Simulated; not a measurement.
# Hybrid functionals on glassy 76SiO2-24MgO (mol %) (94 atoms), part 3 of 4

Wanted: a ladder of functionals for glassy 76SiO2-24MgO (mol %) (94 atoms) at one geometry.

Kohn-Sham DFT, PBE, PAW (set soft_2), plane waves.

The cell: 26 Si, 8 Mg and 60 O. The quench rate of 50 K/ps far exceeds what a furnace or splat quench reaches. The network of bonds at the start is that of the classical potential that made the cell. The Brillouin zone is sampled at Γ only, in a cell whose shortest periodic width is 11 Å.

So far. Step 5 (Functional LDA): Forces differ from the reference by 159 meV/Å r.m.s., 13 % of their size; the pressure by -6.8 GPa and the gap by -0.14 eV. Step 6 (Functional PBE0): Forces differ from the reference by 165 meV/Å r.m.s., 13 % of their size; the pressure by -4.9 GPa and the gap by +2.4 eV. It took 2.2 min and 18 cycles; the reference's time can't be set against it, since the two runs asked for unlike analyses.

## 7. Functional PBEsol

PBEsol restores the gradient expansion of exchange for slowly varying densities and usually gives shorter bonds in solids than PBE.

This step: Kohn-Sham DFT, PBEsol, PAW (set soft_2), plane waves.

Contents of input.yaml:

```yaml
crystal:
  lattice:
    - [10.79285, 0.0, 0.0]
    - [0.0, 10.79285, 0.0]
    - [0.0, 0.0, 10.79285]
  atoms:
    [... the 94 atom lines of step 2 ...]
kpoints:
  mp_grid: { grid: [1, 1, 1] }
hamiltonian:
  xc: pbesol
scf:
  occupations: { method: fixed }
output:
  forces: true
  stress: true
  populations: true
  dos:
    method: { smearing: { sigma: 0.08 } }
    de: 0.1
    projected: { site_lists: { Mg: [Mg], O: [O], Si: [Si] } }
  eigenvalues: true
```

On the command line:

```
$ dft run input.yaml --threads 4 --pin off --max-ram 8192MiB --backend cpu --events-out ev --progress --plain --runs-dir out
```

Numbers of over 12 decimals in the logs are rounded to 6 here.

Log:

```text
[...]
Crystal: 94 atoms, lattice volume = 1257.212 Å³
Basis set: ecut = 420 eV, 24573 PW (Γ), exchange–correlation on 150×150×150 points (8 copies of the dense FFT grid, shifted against one another)
Bands: 366, of which v1, the nominal top of the filled ones, is band 272 counted from 1 (271 counted from 0)
Symmetry: 1 space group operations
[...]
k-points: 1
[...]
SCF iter   1: F=—  HF=-65201.206064 eV  |F-HF|=—  |Δ(HF+E_count)|=         —  Δρ=1.17e-2  dr2=1.36e0  ethr=1.77e-3  ⟨swp⟩=4.0  Hψ=1435  notcnv=0  defer=92
[...]
SCF iter   9: F=—  HF=-65200.816959 eV  |F-HF|=—  |Δ(HF+E_count)|=   1.06e-6  Δρ=5.37e-6  dr2=3.09e-7  ethr=1.84e-11  ⟨swp⟩=17.0  Hψ=2425  notcnv=0
SCF iter  10: F=-65200.816959 eV  HF=-65200.816959 eV  |F-HF|=2.22e-8  |Δ(HF+E_count)|=   6.56e-8  Δρ=1.03e-6  dr2=1.63e-8  ethr=1.84e-11  ⟨swp⟩=3.0  Hψ=1137  notcnv=0
SCF 1 converged in 10 iterations: F = -65200.816959 eV  dr2 = 1.63e-8
[...]
SCF converged after 10 iterations
Free energy (F): -65200.816959 eV
[...]
Internal energy: -65200.816959 eV  (E = F + TS)
E sigma→0 (E₀):  -65200.816959 eV
Fermi energy:    4.406460 eV
[...]
Σ components = -65200.816959   (vs F -65200.816959, Δ=0.00e0)
--- Forces (eV/Å), atoms counted from 1 ---
  atom   1  Si    -1.63075292     0.53685107    -0.86576967
  atom   2  Si    -1.02870177    -2.38474482    -1.04682570
  atom   3  Si    -2.07619737     0.38675285     0.00786950
  atom   4  Si    -0.26238931    -2.16596321    -1.64240901
[...]
atom  94  O     -1.72632139     1.43399029    -2.34795329
  max |Σ_I F_I| component: 1.09e-4 eV/Å
--- Stress (GPa, compression-positive) ---
       -2.481648       0.839775       1.275745
        0.839776       0.246557      -0.743707
        1.275744      -0.743708       4.505853
  P = ⅓ Tr σ = 0.7569 GPa (7.569 kbar)
--- Band table (eV) ---
[...]
--- Löwdin populations: 94 sites ---
  site symbol       q [e]
     0     Si      2.2519
     1     Si      2.2378
     2     Si      2.2560
[...]
93      O      6.9842
  spilling = 0.012386 (of n_electrons = 544.000000)
```

Run time: 8.9 s. Hardware: 4 threads of Intel Xeon 6975P-C (Granite Rapids), shared host; peak memory 1.6 GiB; 32 s of CPU time.

Forces differ from the reference by 56 meV/Å r.m.s., 4.4 % of their size; the pressure by -2.7 GPa and the gap by -0.062 eV.

## 8. Functional B3LYP

B3LYP mixes in a fifth of exact exchange at all ranges, with LYP correlation.

This step: Kohn-Sham DFT, B3LYP, PAW (set soft_2), plane waves.

input.yaml: that of step 7 with these lines changed.

```diff
@@ -10,3 +10,3 @@
 hamiltonian:
-  xc: pbesol
+  xc: b3lyp
 scf:
```

Log:

```text
[...]
Crystal: 94 atoms, lattice volume = 1257.212 Å³
Basis set: ecut = 420 eV, 24573 PW (Γ), exchange–correlation on 150×150×150 points (8 copies of the dense FFT grid, shifted against one another)
Bands: 366, of which v1, the nominal top of the filled ones, is band 272 counted from 1 (271 counted from 0)
Symmetry: 1 space group operations
[...]
k-points: 1
[...]
SCF iter   1: F=—  HF=-66298.032904 eV  |F-HF|=—  |Δ(HF+E_count)|=         —  Δρ=1.35e-2  dr2=1.47e0  ethr=1.77e-3  ⟨swp⟩=10.0  Hψ=2015  notcnv=0
[...]
SCF iter   4: F=—  HF=-66297.614382 eV  |F-HF|=—  |Δ(HF+E_count)|=   1.37e-3  Δρ=7.05e-4  dr2=3.64e-3  ethr=1.90e-6  ⟨swp⟩=4.0  Hψ=939  notcnv=0
SCF iter   5: F=-66297.614414 eV  HF=-66297.614432 eV  |F-HF|=1.77e-5  |Δ(HF+E_count)|=   5.03e-5  Δρ=1.22e-4  dr2=1.24e-4  ethr=6.69e-7  ⟨swp⟩=4.0  Hψ=965  notcnv=0
SCF 1 stopped early in 5 iterations: F = -66297.614414 eV  dr2 = 1.24e-4
[...]
Frozen-core exchange: fock
SCF iter   1: F=—  HF=-66335.750640 eV  |F-HF|=—  |Δ(HF+E_count)|=         —  Δρ=5.43e-3  dr2=3.35e-1  ethr=2.29e-7  ⟨swp⟩=12.0  Hψ=2261  notcnv=0
[...]
SCF iter   6: F=—  HF=-66335.734630 eV  |F-HF|=—  |Δ(HF+E_count)|=   9.59e-4  Δρ=9.10e-5  dr2=8.07e-5  ethr=4.56e-9  ⟨swp⟩=6.0  Hψ=1509  notcnv=0
SCF iter   7: F=-66335.734607 eV  HF=-66335.734609 eV  |F-HF|=1.92e-6  |Δ(HF+E_count)|=   2.10e-5  Δρ=1.47e-5  dr2=3.61e-6  ethr=4.56e-9  ⟨swp⟩=4.0  Hψ=1180  notcnv=0
SCF 2 stopped early in 7 iterations: F = -66335.734607 eV  dr2 = 3.61e-6
[...]
hybrid outer 1: dexx = +1.183e-1 eV, tail = 1.24e-4 eV
Frozen-core exchange: fock
SCF iter   1: F=—  HF=-66335.733772 eV  |F-HF|=—  |Δ(HF+E_count)|=         —  Δρ=2.19e-5  dr2=3.63e-6  ethr=1.14e-7  ⟨swp⟩=7.0  Hψ=893  notcnv=0
[...]
SCF iter   5: F=-66335.733773 eV  HF=-66335.733773 eV  |F-HF|=1.11e-9  |Δ(HF+E_count)|=   3.54e-9  Δρ=4.41e-7  dr2=3.13e-9  ethr=1.37e-11 (applied; sched 2.10e-12)  ⟨swp⟩=2.0  Hψ=806  notcnv=0
SCF 3 converged in 5 iterations: F = -66335.733773 eV  dr2 = 3.13e-9
[...]
Free energy (F): -66335.733773 eV
Frozen-core exchange: fock
[...]
Internal energy: -66335.733773 eV  (E = F + TS)
E sigma→0 (E₀):  -66335.733773 eV
Fermi energy:    3.308919 eV
[...]
Σ components = -66335.733773   (vs F -66335.733773, Δ=0.00e0)
--- Forces (eV/Å), atoms counted from 1 ---
  atom   1  Si    -1.70484012     0.57839794    -0.97784682
  atom   2  Si    -1.14742154    -2.53275246    -1.08040310
  atom   3  Si    -2.09935106     0.23579774     0.06070020
  atom   4  Si    -0.40847466    -2.21606177    -1.48804611
[...]
atom  94  O     -1.67128288     1.35809316    -2.02539354
  max |Σ_I F_I| component: 2.33e-4 eV/Å
--- Stress (GPa, compression-positive) ---
       -3.371463       1.000734       1.253402
        1.000725      -0.227472      -0.856100
        1.253410      -0.856094       4.118480
  P = ⅓ Tr σ = 0.1732 GPa (1.732 kbar)
--- Band table (eV) ---
[...]
--- Löwdin populations: 94 sites ---
  site symbol       q [e]
     0     Si      2.1542
     1     Si      2.1440
     2     Si      2.1587
[...]
93      O      7.0337
  spilling = 0.012002 (of n_electrons = 544.000000)
```

Wall time 2.1 min (4 threads); peak memory 3.9 GiB; 7.9 min of CPU time.

Forces differ from the reference by 146 meV/Å r.m.s., 12 % of their size; the pressure by -3.3 GPa and the gap by +2.0 eV. It took 2.1 min and 17 cycles; the reference's time can't be set against it, since the two runs asked for unlike analyses.

## 9. Changed: scf.lower_state_search = "standard" and scf.n_extra_bands = 8

Changed here: scf.lower_state_search = "standard" and scf.n_extra_bands = 8.

This step: Kohn-Sham DFT, PBE, PAW (set soft_2), plane waves.

input.yaml, the sections that differ from step 8:

```yaml
hamiltonian:
  xc: pbe
scf:
  occupations: { method: fixed }
  n_extra_bands: 8
  lower_state_search: standard
output:
  forces: true
  stress: true
  populations: intrinsic
  dos:
    method: { smearing: { sigma: 0.1 } }
    de: 0.1
    projected: { site_lists: { Mg: [Mg], O: [O], Si: [Si] } }
  eigenvalues: true
# crystal, kpoints: as in step 8
```

Log:

```text
[...]
Crystal: 94 atoms, lattice volume = 1257.212 Å³
Basis set: ecut = 420 eV, 24573 PW (Γ), exchange–correlation on 150×150×150 points (8 copies of the dense FFT grid, shifted against one another)
Bands: 280, of which v1, the nominal top of the filled ones, is band 272 counted from 1 (271 counted from 0)
Symmetry: 1 space group operations
[...]
k-points: 1
[...]
SCF iter   1: F=—  HF=-66061.474437 eV  |F-HF|=—  |Δ(HF+E_count)|=         —  Δρ=2.28e-3  dr2=1.08e-1  ethr=1.77e-3  ⟨swp⟩=5.0  Hψ=1246  notcnv=0  defer=6
[...]
SCF iter   9: F=—  HF=-66061.462350 eV  |F-HF|=—  |Δ(HF+E_count)|=   3.55e-7  Δρ=4.38e-6  dr2=2.23e-7  ethr=1.38e-10  ⟨swp⟩=2.0  Hψ=547  notcnv=0  defer=3
SCF iter  10: F=-66061.462350 eV  HF=-66061.462350 eV  |F-HF|=7.48e-9  |Δ(HF+E_count)|=   4.65e-8  Δρ=1.28e-6  dr2=2.26e-8  ethr=1.84e-11  ⟨swp⟩=12.0  Hψ=1441  notcnv=0
SCF 1 converged in 10 iterations: F = -66061.462350 eV  dr2 = 2.26e-8
[...]
SCF converged after 10 iterations
Free energy (F): -66061.462350 eV
[...]
Internal energy: -66061.462350 eV  (E = F + TS)
E sigma→0 (E₀):  -66061.462350 eV
Fermi energy:    4.526194 eV
[...]
Σ components = -66061.462350   (vs F -66061.462350, Δ=0.00e0)
--- Forces (eV/Å), atoms counted from 1 ---
  atom   1  Si    -1.61538642     0.50532470    -0.88054338
  atom   2  Si    -1.02296186    -2.39345255    -1.03747047
  atom   3  Si    -2.08570056     0.39978900    -0.01672895
  atom   4  Si    -0.26997394    -2.20145370    -1.59943454
[...]
atom  94  O     -1.82858240     1.45355984    -2.42675934
  max |Σ_I F_I| component: 7.86e-5 eV/Å
--- Stress (GPa, compression-positive) ---
        0.142954       0.813788       1.283429
        0.813790       2.942565      -0.747492
        1.283426      -0.747494       7.185004
  P = ⅓ Tr σ = 3.4235 GPa (34.235 kbar)
--- Band table (eV) ---
[...]
--- intrinsic populations: 94 sites ---
  site symbol       q [e]
     0     Si      2.2435
     1     Si      2.2311
     2     Si      2.2480
[...]
93      O      7.1105
  spilling = 0.000000 (of n_electrons = 544.000000)
```

The job ended after 7.2 s (4 threads; peak memory 1.4 GiB).

Forces differ from the reference by 0.018 meV/Å r.m.s., 0.0015 % of their size.

## 10. All settings compared

Differences are against the plane-wave reference (Kohn-Sham DFT, PBE, PAW (set soft_2), plane waves), whose r.m.s. force component is 1.27 eV/Å. Energies are set beside the reference only for runs with its functional, potentials and electron count. Times are for 4 threads of Intel Xeon 6975P-C (Granite Rapids), shared host. The reference's time includes grids, which some other runs skip.

```
                                                          run  Δ force, r.m.s. (meV/Å)  share of r.m.s. force (%)  Δ energy (meV/atom)  Δ pressure (GPa)  Δ gap (eV)  cycles     time  host memory (GiB)
                                                    reference                        -                          -                    -                 -           -       9    9.6 s                1.6
                                             functional HSE06                      161                       12.8                    -             -4.77        1.61      17  2.1 min                3.9
                                   functional r2SCAN (500 eV)                      132                       10.4                    -             -4.74       0.540       9     19 s                3.3
                                               functional LDA                      159                       12.6                    -             -6.83      -0.138      10    7.8 s                1.5
                                              functional PBE0                      165                       13.0                    -             -4.86        2.38      18  2.2 min                3.9
                                            functional PBEsol                     55.7                       4.40                    -             -2.67     -0.0617      10    8.9 s                1.6
                                             functional B3LYP                      146                       11.5                    -             -3.25        1.96      17  2.1 min                3.9
scf.lower_state_search = "standard" and scf.n_extra_bands = 8                    0.018                     0.0015                    0                 0           0      10    7.2 s                1.4
```

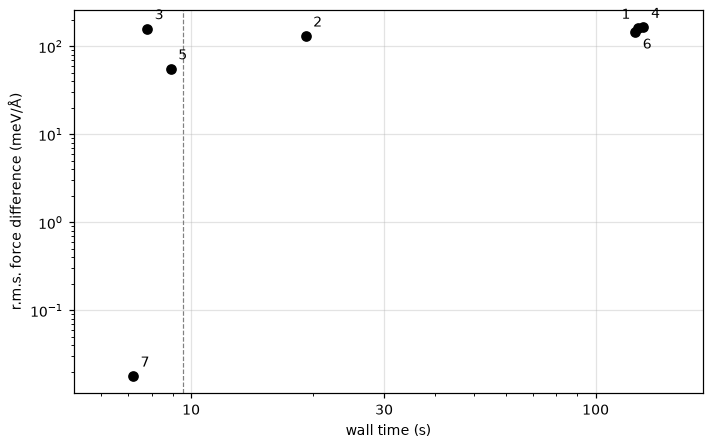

Force difference from the reference against wall time; the dashed line marks the reference's time. Points: 1 functional HSE06; 2 functional r2SCAN (500 eV); 3 functional LDA; 4 functional PBE0; 5 functional PBEsol; 6 functional B3LYP; 7 scf.lower_state_search = "standard" and scf.n_extra_bands = 8.

## 11. The reference in detail

The comparisons rest on this run, so its electronic structure is set out here.

Neighbours are counted within 2.08 Å (O-Si), 2.52 Å (O-Mg).

Length of the force by element and coordination:

```
element  coordination  atoms  mean length of the force (eV/Å)  spread  least  most
     Mg           all      8                            0.988   0.219  0.598  1.33
     Mg             3      3                             1.05   0.197  0.873  1.33
     Mg             4      5                            0.951   0.224  0.598  1.30
      O           all     60                             1.70   0.912  0.282  4.04
      O             2     47                             1.69   0.915  0.282  4.02
      O             3     13                             1.71   0.899  0.525  4.04
     Si           all     26                             2.68    1.13  0.781  5.97
```

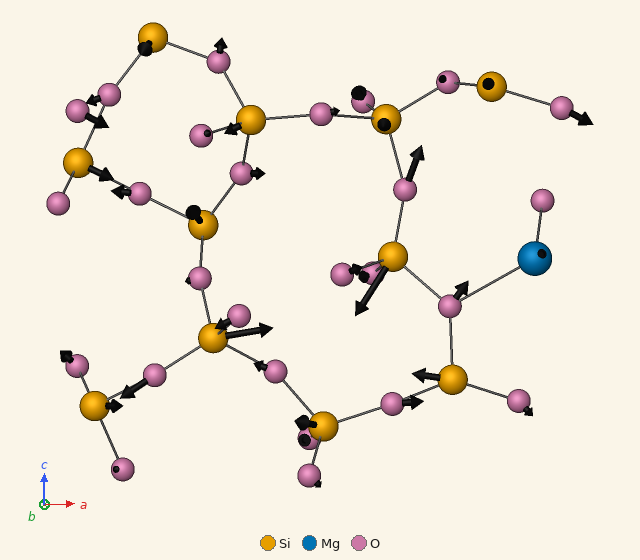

Forces as arrows; the longest in the cell is 5.97 eV/Å. Drawn is a slice 4 Å thick, seen along the normal of the ac plane. Bonds to atoms that aren't drawn are left out.

Löwdin charges by element and coordination (they lack the spilled electrons, 0.070 e an atom on average):

```
element  coordination  atoms  mean charge (e)  spread  least    most
     Mg           all      8             1.64   0.019   1.61    1.67
     Mg             3      3             1.65  0.0125   1.64    1.67
     Mg             4      5             1.63  0.0155   1.61    1.65
      O           all     60           -0.868   0.107  -1.08  -0.767
      O             2     47           -0.840  0.0881  -1.04  -0.767
      O             3     13           -0.969   0.108  -1.08  -0.838
     Si           all     26             1.75  0.0378   1.64    1.81
```

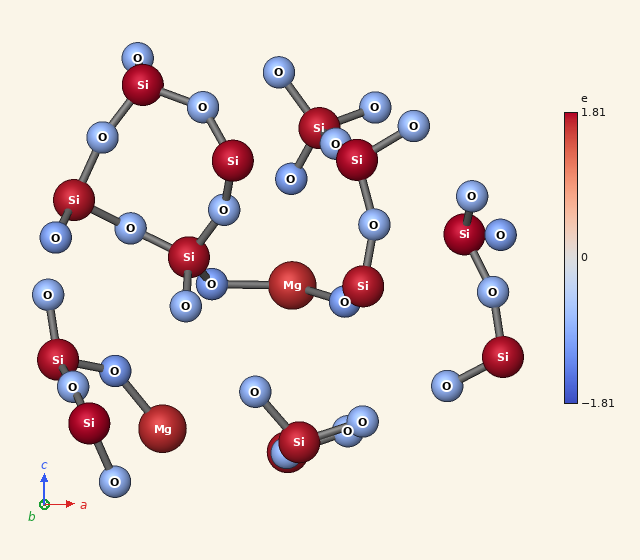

Atoms coloured by Löwdin charge. Drawn is a slice 4 Å thick, seen along the normal of the ac plane. Bonds to atoms that aren't drawn are left out.

States in the cell by windows of 1 eV, zero at the Fermi level; the larger projections on atomic orbitals stand beside the total:

```
from (eV)  to (eV)  total   O p  Si p   O s
      -18      -17   14.1   0.2   1.7  11.3
      -17      -16    4.9   0.1   0.6   4.0
      -16      -15    0.1   0.0   0.0   0.1
      -15      -12    0.0   0.0   0.0   0.0
      -12      -11    7.2   4.9   0.3   0.3
      -11      -10    8.9   6.0   0.5   0.4
      -10       -9   16.4  11.6   1.6   0.7
       -9       -8   20.2  15.1   3.1   0.5
       -8       -7   27.1  20.9   4.9   0.4
       -7       -6   27.6  22.2   3.5   0.7
       -6       -5   40.0  33.9   3.0   1.4
       -5       -4   59.6  53.5   3.0   1.3
       -4       -3   63.0  58.9   1.9   0.8
       -3       -2   48.6  46.3   1.0   0.4
       -2       -1   32.9  31.3   0.7   0.2
       -1        0    7.0   6.7   0.1   0.0
        0        1    1.5   1.4   0.0   0.0
        1        2    0.0   0.0   0.0   0.0
        2        3    2.0   0.1   0.1   0.4
        3        4    4.3   0.4   0.5   0.6
        4        5   13.1   1.2   2.7   1.8
```

The curve was stored every 0.10 eV, coarse against its broadening of 0.08 eV, so these counts are rough.

With fixed occupations the program's Fermi level is the highest filled level; weight inside the gap is the broadening of levels at its edges.

Between -26 and -18 eV lie 101 more states.

The stored curve holds about 480 of the 544 electrons; the rest, give or take the few that broadening carries across the Fermi level, lie in deeper levels below its range.

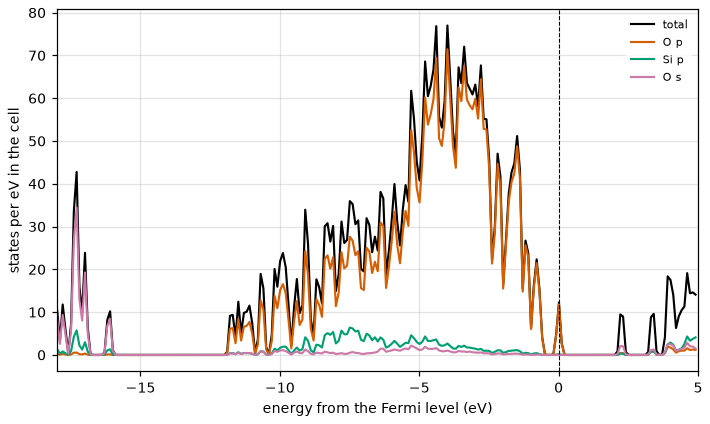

Total and projected density of states, with the broadening of the input.

The levels nearest the highest filled one (over half full), pooled over k-points and spins:

```
level less the highest filled one (eV)  occupation
                                 -1.15           2
                                 -1.09           2
                                -0.860           2
                                -0.800           2
                                -0.685           2
                                     0           2
                                  2.26           0
                                  3.37           0
                                  3.91           0
                                  3.99           0
                                  4.13           0
                                  4.36           0
```

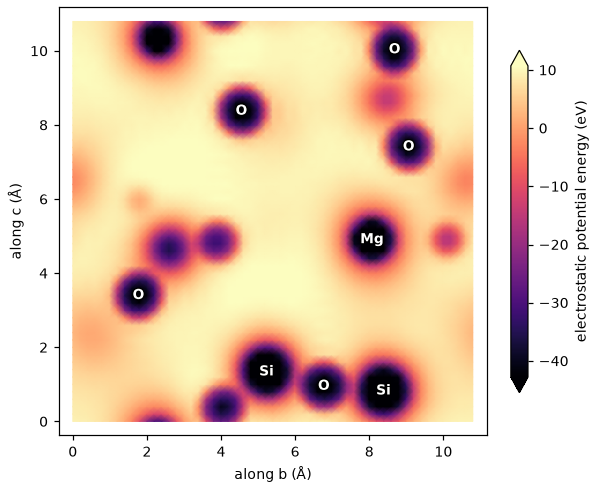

Electrostatic potential energy in the bc plane at fractional x = 0.530, with atoms of Si and Mg and O within 0.2 Å of it. With pseudopotentials it is smooth inside the atoms' cores, unlike the true potential. The map starts off the cell's origin, so that atoms lie inside it.

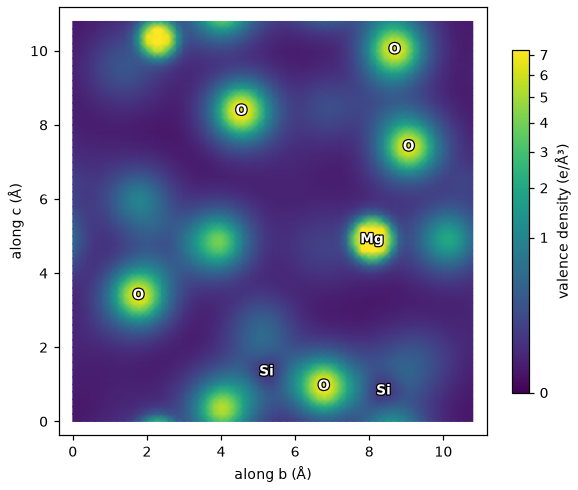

Valence density in the bc plane at fractional x = 0.530, with atoms of Si and Mg and O within 0.2 Å of it. It is the smooth field of the valence electrons, not physical close to the nuclei. The map starts off the cell's origin, so that atoms lie inside it. The colour scale is stretched toward low values.

Mean Löwdin charges: Mg +1.64, O -0.87, Si +1.75 e (they miss 1.2 % of the electrons, so they add up to more than the cell's charge).

[end of part 3 of 4]

[Logs are printed without paths, hosts, clocks, repeated set-up lines and the standing remarks that a program may print on its own settings, such as how far it seeks lower states.]

[Hosts, paths, dates, database ids (printed as entryN), source tags and the programs' standing remarks are cut or masked in the printed files.]
